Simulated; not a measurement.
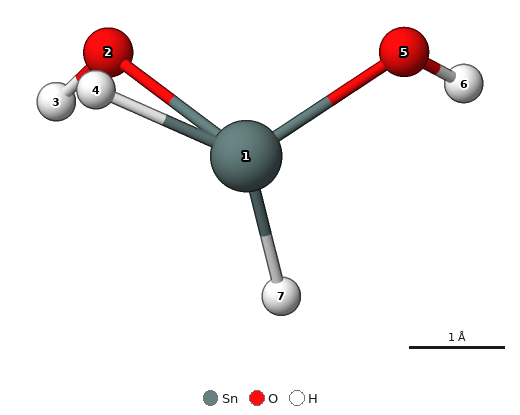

Fig. 1: The structure as given in the input (ball-and-stick view, seen at a tilt; atoms are numbered from 1 in the order of the input). Sticks mark near contacts. Bond lengths as drawn: H–O 0.97 Å, H–Sn 1.75 to 1.77 Å and O–Sn 2.00 to 2.17 Å.

# Molecular dynamics, with input and output: SnH4O2 (part 1 of 5)

SnH4O2, computed with RKS B3LYP-D4/def2-SVP.

It belongs to a series of runs on one base structure; here: dynamics from the highest image of the converged band. Figures and captions count atoms from 1; the log counts them from 0 in places.

**The input**
```yaml
crystal:
  periodic: [false, false, false]
  atoms:
    - { symbol: Sn, position_ang: [0.204121, -0.04167, -0.359391] }
    - { symbol: O, position_ang: [0.821519, 0.210788, 1.70673] }
    - { symbol: H, position_ang: [0.749869, -0.566573, 2.286543] }
    - { symbol: H, position_ang: [1.770197, 0.041458, 0.451466] }
    - { symbol: O, position_ang: [-0.882491, 1.582239, -0.770297] }
    - { symbol: H, position_ang: [-1.83439, 1.418245, -0.70671] }
    - { symbol: H, position_ang: [-0.923827, -1.377688, -0.406243] }
basis:
  gaussian: { orbitals: def2-SVP }
hamiltonian:
  xc: b3lyp
  dispersion: d4
md:
  timestep: 0.5
  n_steps: 200
  ensemble: nve
  temperature: 100.0
  initial_velocities: maxwell_boltzmann
  seed: 9476
```

Machine: 1 thread of AMD EPYC (Zen 5), 32 GiB of memory available, shared host.

Launched with:
```bash
dft run input.yaml --threads 1 --pin off --max-ram 2048MiB --backend cpu --events-out ev --progress --plain --runs-dir out
```

**The program's output**
```
Engine: dft, x86_64-unknown-linux-gnu
Functional definition: B3LYP
  parameter a0 = 0.2
  parameter ax = 0.72
  parameter ac = 0.81
  exchange = (1 - a0 - ax)*slater_x + ax*b88_x + a0*exact_x
  correlation = (1 - ac)*vwn_rpa_c + ac*lyp_c
871 factors; integrals over basis functions are off by at most 4.0e-4 eV
mean field evaluation 1: about -9975.9027 eV, gradient 7.7e1 eV
mean field evaluation 2: about -9885.5625 eV, gradient 2.0e2 eV
mean field evaluation 4: about -9985.1191 eV, gradient 3.3e1 eV
mean field evaluation 8: about -9987.3766 eV, gradient 3.1e-1 eV
mean field evaluation 16: about -9987.3769 eV, gradient 5.2e-5 eV
mean field -9987.37692665 eV, -367.0293323670 hartree, gradient 5.2e-5 eV, S^2 0.000000; 0 other end points of the search recorded, 0 dependent functions left out
the calculation of the forces begins
reference -9987.37716135 eV, -367.0293409921 hartree; 21, 21 occupied and 53, 53 virtual orbitals, 871 factors
md step     0: t =     0.00 fs  T =   100.0 K  F+E_penalty+E_count = -9987.54192890 eV  E_kin = 0.064630 eV  conserved = -9987.47729890 eV  (27 SCF iters)
these checks for a lower state are left out or cut short: starts, cluster_reference, orbital_swaps, neighbouring_geometries, increment
871 factors; integrals over basis functions are off by at most 4.0e-4 eV
mean field -9987.37638191 eV, -367.0293123482 hartree, gradient 1.2e-5 eV, S^2 0.000000; 0 other end points of the search recorded, 0 dependent functions left out
the calculation of the forces begins
reference -9987.37661673 eV, -367.0293209778 hartree; 21, 21 occupied and 53, 53 virtual orbitals, 871 factors
md step     1: t =     0.50 fs  T =    99.1 K  F+E_penalty+E_count = -9987.54135209 eV  E_kin = 0.064065 eV  conserved = -9987.47728702 eV  (32 SCF iters)
[... from here on the SCF iterations and repeated set-up lines of each step are left out, up to the last step ...]
md step     2: t =     1.00 fs  T =    96.6 K  F+E_penalty+E_count = -9987.53968523 eV  E_kin = 0.062433 eV  conserved = -9987.47725262 eV  (31 SCF iters)
md step     3: t =     1.50 fs  T =    93.2 K  F+E_penalty+E_count = -9987.53746434 eV  E_kin = 0.060252 eV  conserved = -9987.47721213 eV  (31 SCF iters)
md step     4: t =     2.00 fs  T =    90.0 K  F+E_penalty+E_count = -9987.53532003 eV  E_kin = 0.058135 eV  conserved = -9987.47718456 eV  (32 SCF iters)
md step     5: t =     2.50 fs  T =    87.4 K  F+E_penalty+E_count = -9987.53368397 eV  E_kin = 0.056502 eV  conserved = -9987.47718164 eV  (32 SCF iters)
md step     6: t =     3.00 fs  T =    85.7 K  F+E_penalty+E_count = -9987.53260752 eV  E_kin = 0.055406 eV  conserved = -9987.47720199 eV  (32 SCF iters)
md step     7: t =     3.50 fs  T =    84.4 K  F+E_penalty+E_count = -9987.53178098 eV  E_kin = 0.054548 eV  conserved = -9987.47723275 eV  (32 SCF iters)
md step     8: t =     4.00 fs  T =    82.7 K  F+E_penalty+E_count = -9987.53073082 eV  E_kin = 0.053474 eV  conserved = -9987.47725683 eV  (32 SCF iters)
md step     9: t =     4.50 fs  T =    80.2 K  F+E_penalty+E_count = -9987.52908404 eV  E_kin = 0.051823 eV  conserved = -9987.47726147 eV  (32 SCF iters)
md step    10: t =     5.00 fs  T =    76.6 K  F+E_penalty+E_count = -9987.52676776 eV  E_kin = 0.049524 eV  conserved = -9987.47724371 eV  (32 SCF iters)
md step    11: t =     5.50 fs  T =    72.5 K  F+E_penalty+E_count = -9987.52405620 eV  E_kin = 0.046845 eV  conserved = -9987.47721126 eV  (32 SCF iters)
md step    12: t =     6.00 fs  T =    68.5 K  F+E_penalty+E_count = -9987.52145061 eV  E_kin = 0.044272 eV  conserved = -9987.47717910 eV  (25 SCF iters)
md step    13: t =     6.50 fs  T =    65.4 K  F+E_penalty+E_count = -9987.51944703 eV  E_kin = 0.042284 eV  conserved = -9987.47716269 eV  (25 SCF iters)
md step    14: t =     7.00 fs  T =    63.6 K  F+E_penalty+E_count = -9987.51829573 eV  E_kin = 0.041125 eV  conserved = -9987.47717094 eV  (25 SCF iters)
md step    15: t =     7.50 fs  T =    62.9 K  F+E_penalty+E_count = -9987.51786443 eV  E_kin = 0.040663 eV  conserved = -9987.47720135 eV  (25 SCF iters)
md step    16: t =     8.00 fs  T =    62.6 K  F+E_penalty+E_count = -9987.51767866 eV  E_kin = 0.040438 eV  conserved = -9987.47724045 eV  (32 SCF iters)
md step    17: t =     8.50 fs  T =    61.7 K  F+E_penalty+E_count = -9987.51713143 eV  E_kin = 0.039862 eV  conserved = -9987.47726989 eV  (27 SCF iters)
md step    18: t =     9.00 fs  T =    59.6 K  F+E_penalty+E_count = -9987.51576693 eV  E_kin = 0.038491 eV  conserved = -9987.47727555 eV  (32 SCF iters)
md step    19: t =     9.50 fs  T =    56.1 K  F+E_penalty+E_count = -9987.51349749 eV  E_kin = 0.036243 eV  conserved = -9987.47725497 eV  (32 SCF iters)
md step    20: t =    10.00 fs  T =    51.7 K  F+E_penalty+E_count = -9987.51064095 eV  E_kin = 0.033422 eV  conserved = -9987.47721880 eV  (32 SCF iters)
md step    21: t =    10.50 fs  T =    47.3 K  F+E_penalty+E_count = -9987.50775644 eV  E_kin = 0.030571 eV  conserved = -9987.47718519 eV  (31 SCF iters)
md step    22: t =    11.00 fs  T =    43.6 K  F+E_penalty+E_count = -9987.50536530 eV  E_kin = 0.028195 eV  conserved = -9987.47716997 eV  (25 SCF iters)
md step    23: t =    11.50 fs  T =    41.0 K  F+E_penalty+E_count = -9987.50370725 eV  E_kin = 0.026529 eV  conserved = -9987.47717832 eV  (25 SCF iters)
md step    24: t =    12.00 fs  T =    39.4 K  F+E_penalty+E_count = -9987.50265883 eV  E_kin = 0.025456 eV  conserved = -9987.47720279 eV  (26 SCF iters)
md step    25: t =    12.50 fs  T =    38.1 K  F+E_penalty+E_count = -9987.50184660 eV  E_kin = 0.024618 eV  conserved = -9987.47722811 eV  (26 SCF iters)
md step    26: t =    13.00 fs  T =    36.6 K  F+E_penalty+E_count = -9987.50088246 eV  E_kin = 0.023643 eV  conserved = -9987.47723933 eV  (26 SCF iters)
md step    27: t =    13.50 fs  T =    34.6 K  F+E_penalty+E_count = -9987.49959600 eV  E_kin = 0.022367 eV  conserved = -9987.47722877 eV  (26 SCF iters)
md step    28: t =    14.00 fs  T =    32.4 K  F+E_penalty+E_count = -9987.49815578 eV  E_kin = 0.020957 eV  conserved = -9987.47719888 eV  (26 SCF iters)
md step    29: t =    14.50 fs  T =    30.7 K  F+E_penalty+E_count = -9987.49703150 eV  E_kin = 0.019870 eV  conserved = -9987.47716102 eV  (26 SCF iters)
md step    30: t =    15.00 fs  T =    30.5 K  F+E_penalty+E_count = -9987.49681674 eV  E_kin = 0.019686 eV  conserved = -9987.47713050 eV  (26 SCF iters)
md step    31: t =    15.50 fs  T =    32.3 K  F+E_penalty+E_count = -9987.49798818 eV  E_kin = 0.020868 eV  conserved = -9987.47712022 eV  (26 SCF iters)
md step    32: t =    16.00 fs  T =    36.5 K  F+E_penalty+E_count = -9987.50070628 eV  E_kin = 0.023572 eV  conserved = -9987.47713409 eV  (25 SCF iters)
md step    33: t =    16.50 fs  T =    42.7 K  F+E_penalty+E_count = -9987.50475683 eV  E_kin = 0.027593 eV  conserved = -9987.47716416 eV  (26 SCF iters)
md step    34: t =    17.00 fs  T =    50.3 K  F+E_penalty+E_count = -9987.50967612 eV  E_kin = 0.032483 eV  conserved = -9987.47719358 eV  (26 SCF iters)
md step    35: t =    17.50 fs  T =    58.5 K  F+E_penalty+E_count = -9987.51501347 eV  E_kin = 0.037809 eV  conserved = -9987.47720435 eV  (26 SCF iters)
md step    36: t =    18.00 fs  T =    67.2 K  F+E_penalty+E_count = -9987.52060867 eV  E_kin = 0.043422 eV  conserved = -9987.47718680 eV  (25 SCF iters)
md step    37: t =    18.50 fs  T =    76.7 K  F+E_penalty+E_count = -9987.52674226 eV  E_kin = 0.049598 eV  conserved = -9987.47714431 eV  (28 SCF iters)
md step    38: t =    19.00 fs  T =    88.2 K  F+E_penalty+E_count = -9987.53408144 eV  E_kin = 0.056989 eV  conserved = -9987.47709202 eV  (26 SCF iters)
md step    39: t =    19.50 fs  T =   102.7 K  F+E_penalty+E_count = -9987.54345054 eV  E_kin = 0.066403 eV  conserved = -9987.47704777 eV  (26 SCF iters)
md step    40: t =    20.00 fs  T =   121.5 K  F+E_penalty+E_count = -9987.55555715 eV  E_kin = 0.078535 eV  conserved = -9987.47702261 eV  (32 SCF iters)
md step    41: t =    20.50 fs  T =   145.1 K  F+E_penalty+E_count = -9987.57082284 eV  E_kin = 0.093808 eV  conserved = -9987.47701520 eV  (32 SCF iters)
md step    42: t =    21.00 fs  T =   173.9 K  F+E_penalty+E_count = -9987.58940282 eV  E_kin = 0.112389 eV  conserved = -9987.47701380 eV  (32 SCF iters)
md step    43: t =    21.50 fs  T =   207.9 K  F+E_penalty+E_count = -9987.61136751 eV  E_kin = 0.134364 eV  conserved = -9987.47700329 eV  (32 SCF iters)
md step    44: t =    22.00 fs  T =   247.5 K  F+E_penalty+E_count = -9987.63693847 eV  E_kin = 0.159965 eV  conserved = -9987.47697311 eV  (32 SCF iters)
md step    45: t =    22.50 fs  T =   293.6 K  F+E_penalty+E_count = -9987.66665723 eV  E_kin = 0.189735 eV  conserved = -9987.47692192 eV  (32 SCF iters, 3 dispersion substeps)
md step    46: t =    23.00 fs  T =   347.4 K  F+E_penalty+E_count = -9987.70140963 eV  E_kin = 0.224551 eV  conserved = -9987.47685866 eV  (31 SCF iters, 3 dispersion substeps)
md step    47: t =    23.50 fs  T =   410.8 K  F+E_penalty+E_count = -9987.74228978 eV  E_kin = 0.265490 eV  conserved = -9987.47679968 eV  (32 SCF iters, 3 dispersion substeps)
md step    48: t =    24.00 fs  T =   485.2 K  F+E_penalty+E_count = -9987.79034720 eV  E_kin = 0.313584 eV  conserved = -9987.47676349 eV  (31 SCF iters, 3 dispersion substeps)
md step    49: t =    24.50 fs  T =   571.8 K  F+E_penalty+E_count = -9987.84630377 eV  E_kin = 0.369540 eV  conserved = -9987.47676379 eV  (32 SCF iters, 3 dispersion substeps)
md step    50: t =    25.00 fs  T =   670.8 K  F+E_penalty+E_count = -9987.91034835 eV  E_kin = 0.433544 eV  conserved = -9987.47680394 eV  (32 SCF iters, 3 dispersion substeps)
md step    51: t =    25.50 fs  T =   781.7 K  F+E_penalty+E_count = -9987.98209285 eV  E_kin = 0.505217 eV  conserved = -9987.47687619 eV  (32 SCF iters, 3 dispersion substeps)
md step    52: t =    26.00 fs  T =   903.2 K  F+E_penalty+E_count = -9988.06069846 eV  E_kin = 0.583731 eV  conserved = -9987.47696704 eV  (32 SCF iters, 3 dispersion substeps)
md step    53: t =    26.50 fs  T =  1033.6 K  F+E_penalty+E_count = -9988.14509041 eV  E_kin = 0.668025 eV  conserved = -9987.47706497 eV  (30 SCF iters, 3 dispersion substeps)
md step    54: t =    27.00 fs  T =  1171.2 K  F+E_penalty+E_count = -9988.23413739 eV  E_kin = 0.756971 eV  conserved = -9987.47716666 eV  (30 SCF iters, 3 dispersion substeps)
md step    55: t =    27.50 fs  T =  1314.3 K  F+E_penalty+E_count = -9988.32669395 eV  E_kin = 0.849415 eV  conserved = -9987.47727911 eV  (30 SCF iters, 3 dispersion substeps)
md step    56: t =    28.00 fs  T =  1460.7 K  F+E_penalty+E_count = -9988.42148227 eV  E_kin = 0.944068 eV  conserved = -9987.47741398 eV  (27 SCF iters, 3 dispersion substeps)
md step    57: t =    28.50 fs  T =  1608.1 K  F+E_penalty+E_count = -9988.51690364 eV  E_kin = 1.039327 eV  conserved = -9987.47757686 eV  (29 SCF iters, 3 dispersion substeps)
md step    58: t =    29.00 fs  T =  1753.3 K  F+E_penalty+E_count = -9988.61093988 eV  E_kin = 1.133181 eV  conserved = -9987.47775934 eV  (30 SCF iters, 3 dispersion substeps)
md step    59: t =    29.50 fs  T =  1892.8 K  F+E_penalty+E_count = -9988.70125556 eV  E_kin = 1.223313 eV  conserved = -9987.47794292 eV  (29 SCF iters, 3 dispersion substeps)
md step    60: t =    30.00 fs  T =  2022.8 K  F+E_penalty+E_count = -9988.78546964 eV  E_kin = 1.307364 eV  conserved = -9987.47810531 eV  (30 SCF iters, 3 dispersion substeps)
md step    61: t =    30.50 fs  T =  2140.3 K  F+E_penalty+E_count = -9988.86149896 eV  E_kin = 1.383273 eV  conserved = -9987.47822616 eV  (30 SCF iters, 3 dispersion substeps)
md step    62: t =    31.00 fs  T =  2242.9 K  F+E_penalty+E_count = -9988.92786153 eV  E_kin = 1.449565 eV  conserved = -9987.47829638 eV  (30 SCF iters, 3 dispersion substeps)
md step    63: t =    31.50 fs  T =  2329.4 K  F+E_penalty+E_count = -9988.98381562 eV  E_kin = 1.505496 eV  conserved = -9987.47832012 eV  (30 SCF iters, 3 dispersion substeps)
md step    64: t =    32.00 fs  T =  2399.8 K  F+E_penalty+E_count = -9989.02930193 eV  E_kin = 1.550992 eV  conserved = -9987.47831042 eV  (30 SCF iters, 3 dispersion substeps)
md step    65: t =    32.50 fs  T =  2454.7 K  F+E_penalty+E_count = -9989.06473441 eV  E_kin = 1.586448 eV  conserved = -9987.47828601 eV  (30 SCF iters, 3 dispersion substeps)
md step    66: t =    33.00 fs  T =  2494.9 K  F+E_penalty+E_count = -9989.09071071 eV  E_kin = 1.612447 eV  conserved = -9987.47826348 eV  (30 SCF iters, 3 dispersion substeps)
md step    67: t =    33.50 fs  T =  2521.3 K  F+E_penalty+E_count = -9989.10776652 eV  E_kin = 1.629517 eV  conserved = -9987.47824910 eV  (31 SCF iters, 3 dispersion substeps)
md step    68: t =    34.00 fs  T =  2534.5 K  F+E_penalty+E_count = -9989.11627766 eV  E_kin = 1.638038 eV  conserved = -9987.47823974 eV  (31 SCF iters, 3 dispersion substeps)
md step    69: t =    34.50 fs  T =  2534.9 K  F+E_penalty+E_count = -9989.11652676 eV  E_kin = 1.638307 eV  conserved = -9987.47822020 eV  (31 SCF iters, 3 dispersion substeps)
md step    70: t =    35.00 fs  T =  2523.2 K  F+E_penalty+E_count = -9989.10891758 eV  E_kin = 1.630739 eV  conserved = -9987.47817883 eV  (31 SCF iters, 3 dispersion substeps)
md step    71: t =    35.50 fs  T =  2500.5 K  F+E_penalty+E_count = -9989.09417274 eV  E_kin = 1.616061 eV  conserved = -9987.47811163 eV  (31 SCF iters, 3 dispersion substeps)
md step    72: t =    36.00 fs  T =  2468.5 K  F+E_penalty+E_count = -9989.07339849 eV  E_kin = 1.595374 eV  conserved = -9987.47802432 eV  (31 SCF iters, 3 dispersion substeps)
md step    73: t =    36.50 fs  T =  2429.3 K  F+E_penalty+E_count = -9989.04797831 eV  E_kin = 1.570044 eV  conserved = -9987.47793472 eV  (30 SCF iters, 3 dispersion substeps)
md step    74: t =    37.00 fs  T =  2385.0 K  F+E_penalty+E_count = -9989.01930241 eV  E_kin = 1.541439 eV  conserved = -9987.47786294 eV  (27 SCF iters, 3 dispersion substeps)
md step    75: t =    37.50 fs  T =  2337.4 K  F+E_penalty+E_count = -9988.98847692 eV  E_kin = 1.510661 eV  conserved = -9987.47781558 eV  (31 SCF iters, 3 dispersion substeps)
md step    76: t =    38.00 fs  T =  2287.5 K  F+E_penalty+E_count = -9988.95619883 eV  E_kin = 1.478408 eV  conserved = -9987.47779048 eV  (31 SCF iters, 3 dispersion substeps)
md step    77: t =    38.50 fs  T =  2235.8 K  F+E_penalty+E_count = -9988.92279223 eV  E_kin = 1.445014 eV  conserved = -9987.47777802 eV  (31 SCF iters, 3 dispersion substeps)
md step    78: t =    39.00 fs  T =  2182.6 K  F+E_penalty+E_count = -9988.88837261 eV  E_kin = 1.410610 eV  conserved = -9987.47776279 eV  (32 SCF iters, 3 dispersion substeps)
md step    79: t =    39.50 fs  T =  2128.0 K  F+E_penalty+E_count = -9988.85307532 eV  E_kin = 1.375340 eV  conserved = -9987.47773569 eV  (31 SCF iters, 3 dispersion substeps)
md step    80: t =    40.00 fs  T =  2072.6 K  F+E_penalty+E_count = -9988.81720119 eV  E_kin = 1.339503 eV  conserved = -9987.47769779 eV  (31 SCF iters, 3 dispersion substeps)
md step    81: t =    40.50 fs  T =  2017.0 K  F+E_penalty+E_count = -9988.78122085 eV  E_kin = 1.303566 eV  conserved = -9987.47765511 eV  (31 SCF iters, 3 dispersion substeps)
md step    82: t =    41.00 fs  T =  1962.0 K  F+E_penalty+E_count = -9988.74567469 eV  E_kin = 1.268054 eV  conserved = -9987.47762028 eV  (31 SCF iters, 3 dispersion substeps)
md step    83: t =    41.50 fs  T =  1908.4 K  F+E_penalty+E_count = -9988.71098119 eV  E_kin = 1.233374 eV  conserved = -9987.47760748 eV  (31 SCF iters, 3 dispersion substeps)
md step    84: t =    42.00 fs  T =  1856.1 K  F+E_penalty+E_count = -9988.67722663 eV  E_kin = 1.199603 eV  conserved = -9987.47762368 eV  (31 SCF iters, 3 dispersion substeps)
md step    85: t =    42.50 fs  T =  1804.7 K  F+E_penalty+E_count = -9988.64405249 eV  E_kin = 1.166387 eV  conserved = -9987.47766529 eV  (31 SCF iters, 3 dispersion substeps)
md step    86: t =    43.00 fs  T =  1753.0 K  F+E_penalty+E_count = -9988.61069848 eV  E_kin = 1.132979 eV  conserved = -9987.47771997 eV  (31 SCF iters, 3 dispersion substeps)
md step    87: t =    43.50 fs  T =  1699.5 K  F+E_penalty+E_count = -9988.57618885 eV  E_kin = 1.098419 eV  conserved = -9987.47777033 eV  (31 SCF iters, 3 dispersion substeps)
md step    88: t =    44.00 fs  T =  1642.9 K  F+E_penalty+E_count = -9988.53959947 eV  E_kin = 1.061798 eV  conserved = -9987.47780104 eV  (31 SCF iters, 3 dispersion substeps)
md step    89: t =    44.50 fs  T =  1582.1 K  F+E_penalty+E_count = -9988.50028923 eV  E_kin = 1.022482 eV  conserved = -9987.47780756 eV  (31 SCF iters, 3 dispersion substeps)
md step    90: t =    45.00 fs  T =  1516.6 K  F+E_penalty+E_count = -9988.45798160 eV  E_kin = 0.980186 eV  conserved = -9987.47779584 eV  (31 SCF iters, 3 dispersion substeps)
md step    91: t =    45.50 fs  T =  1446.6 K  F+E_penalty+E_count = -9988.41268811 eV  E_kin = 0.934914 eV  conserved = -9987.47777454 eV  (31 SCF iters, 3 dispersion substeps)
md step    92: t =    46.00 fs  T =  1372.2 K  F+E_penalty+E_count = -9988.36457179 eV  E_kin = 0.886821 eV  conserved = -9987.47775077 eV  (27 SCF iters, 3 dispersion substeps)
md step    93: t =    46.50 fs  T =  1293.7 K  F+E_penalty+E_count = -9988.31386256 eV  E_kin = 0.836142 eV  conserved = -9987.47772015 eV  (31 SCF iters, 3 dispersion substeps)
md step    94: t =    47.00 fs  T =  1211.9 K  F+E_penalty+E_count = -9988.26092679 eV  E_kin = 0.783258 eV  conserved = -9987.47766907 eV  (31 SCF iters, 3 dispersion substeps)
md step    95: t =    47.50 fs  T =  1127.8 K  F+E_penalty+E_count = -9988.20647352 eV  E_kin = 0.728890 eV  conserved = -9987.47758311 eV  (31 SCF iters, 3 dispersion substeps)
md step    96: t =    48.00 fs  T =  1043.4 K  F+E_penalty+E_count = -9988.15177740 eV  E_kin = 0.674321 eV  conserved = -9987.47745594 eV  (31 SCF iters, 3 dispersion substeps)
md step    97: t =    48.50 fs  T =   961.6 K  F+E_penalty+E_count = -9988.09878047 eV  E_kin = 0.621486 eV  conserved = -9987.47729403 eV  (31 SCF iters, 3 dispersion substeps)
md step    98: t =    49.00 fs  T =   886.4 K  F+E_penalty+E_count = -9988.04998859 eV  E_kin = 0.572870 eV  conserved = -9987.47711857 eV  (31 SCF iters, 3 dispersion substeps)
md step    99: t =    49.50 fs  T =   821.9 K  F+E_penalty+E_count = -9988.00813803 eV  E_kin = 0.531177 eV  conserved = -9987.47696146 eV  (31 SCF iters, 3 dispersion substeps)
md step   100: t =    50.00 fs  T =   771.8 K  F+E_penalty+E_count = -9987.97569158 eV  E_kin = 0.498834 eV  conserved = -9987.47685712 eV  (31 SCF iters, 3 dispersion substeps)
md step   101: t =    50.50 fs  T =   738.8 K  F+E_penalty+E_count = -9987.95429646 eV  E_kin = 0.477465 eV  conserved = -9987.47683187 eV  (30 SCF iters, 3 dispersion substeps)
md step   102: t =    51.00 fs  T =   723.3 K  F+E_penalty+E_count = -9987.94437262 eV  E_kin = 0.467480 eV  conserved = -9987.47689296 eV  (31 SCF iters, 3 dispersion substeps)
md step   103: t =    51.50 fs  T =   724.1 K  F+E_penalty+E_count = -9987.94498708 eV  E_kin = 0.467961 eV  conserved = -9987.47702588 eV  (31 SCF iters, 3 dispersion substeps)
md step   104: t =    52.00 fs  T =   737.9 K  F+E_penalty+E_count = -9987.95407489 eV  E_kin = 0.476877 eV  conserved = -9987.47719758 eV  (31 SCF iters, 3 dispersion substeps)
md step   105: t =    52.50 fs  T =   760.6 K  F+E_penalty+E_count = -9987.96894312 eV  E_kin = 0.491574 eV  conserved = -9987.47736877 eV  (31 SCF iters, 3 dispersion substeps)
md step   106: t =    53.00 fs  T =   788.1 K  F+E_penalty+E_count = -9987.98687253 eV  E_kin = 0.509364 eV  conserved = -9987.47750899 eV  (31 SCF iters, 3 dispersion substeps)
md step   107: t =    53.50 fs  T =   816.9 K  F+E_penalty+E_count = -9988.00559728 eV  E_kin = 0.527993 eV  conserved = -9987.47760477 eV  (31 SCF iters, 3 dispersion substeps)
md step   108: t =    54.00 fs  T =   844.6 K  F+E_penalty+E_count = -9988.02352719 eV  E_kin = 0.545867 eV  conserved = -9987.47766039 eV  (31 SCF iters, 3 dispersion substeps)
```

Timing: the B3LYP-D4/def2-SVP dynamics run behind this (7 atoms in its input) needed 4.1 min of wall time on one thread of AMD EPYC 9R45 (Zen 5). The machine was shared with other jobs. The program was a development build.
